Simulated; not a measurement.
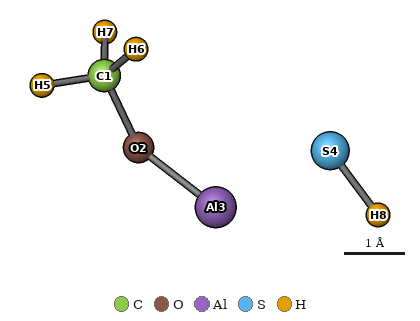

Fig. 1: The structure (ball-and-stick view, seen at a tilt; atoms are numbered from 1 in the order of the input). Sticks mark near contacts.

**Single-point calculation of CH$_{4}$AlOS**

The run: single-point calculation of CH$_{4}$AlOS, multiplicity 2. Method and program: BHLYP/def2-SVP, UKS.

A bond length was changed on purpose from its optimised value.

Log:
```
Functional definition: BHLYP
  name "BHLYP"
  parameter a = 0.5
  exchange = (1 - a)*b88_x + a*exact_x
  correlation = lyp_c
1794 factors; integrals over basis functions are off by at most 8.1e-9 eV
mean field evaluation 1: about -20566.0019 eV, gradient 3.2e1 eV
mean field evaluation 2: about -20561.7060 eV, gradient 4.7e1 eV
mean field evaluation 4: about -20571.3968 eV, gradient 2.2e0 eV
mean field evaluation 8: about -20571.4691 eV, gradient 9.6e-2 eV
mean field evaluation 16: about -20571.4693 eV, gradient 3.0e-4 eV
mean field evaluation 32: about -20571.4693 eV, gradient 1.7e-7 eV
mean field -20571.46927589 eV, -755.9875520463 hartree, gradient 1.7e-8 eV, S^2 0.787200; 2 other end points of the search recorded, 0 dependent functions left out
reference -20571.46930470 eV, -755.9875531050 hartree; 24, 23 occupied and 60, 61 virtual orbitals, 1794 factors
Total energy: -20571.46930470 eV, -755.9875531050 hartree
```

This output came from the following input.

Input:
```yaml
crystal:
  periodic: [false, false, false]
  atoms:
    - symbol: C
      position_ang: [0.734078, 2.087479, -0.073586]
    - symbol: O
      position_ang: [1.452778, 1.282679, -0.963586]
    - symbol: Al
      position_ang: [1.498078, -0.322021, -1.462086]
    - symbol: S
      position_ang: [-0.666100, -2.414800, -0.071000]
    - symbol: H
      position_ang: [0.244278, 2.901679, -0.617186]
    - symbol: H
      position_ang: [-0.036822, 1.526379, 0.468214]
    - symbol: H
      position_ang: [1.412778, 2.530979, 0.662014]
    - symbol: H
      position_ang: [-0.218700, -3.463900, -0.780800]
basis:
  gaussian: {orbitals: def2-SVP}
magnetization: {spin_polarized: true, initial_magnetization: 1}
hamiltonian: {xc: {name: BHLYP}}
accuracy: high
output: {orbitals: {seedname: orbitals}}
```

Launch command:
```bash
dft run run.yaml --threads 1 --pin off --max-ram 2610MiB --events-out events.jsonl --progress --plain --runs-dir runs
```

Key numbers:

```tsv
quantity	value
outcome	converged
total energy	−755.987553 hartree
basis functions	84
⟨S²⟩	0.787
SCF solution under orbital rotations	stable
HOMO (either spin)	−7.53 eV
LUMO (either spin)	−2.96 eV
hardware	1 thread of Arm Neoverse V2, 24 GiB of memory available, shared host
wall time	16 s
peak memory	0.39 GiB
```
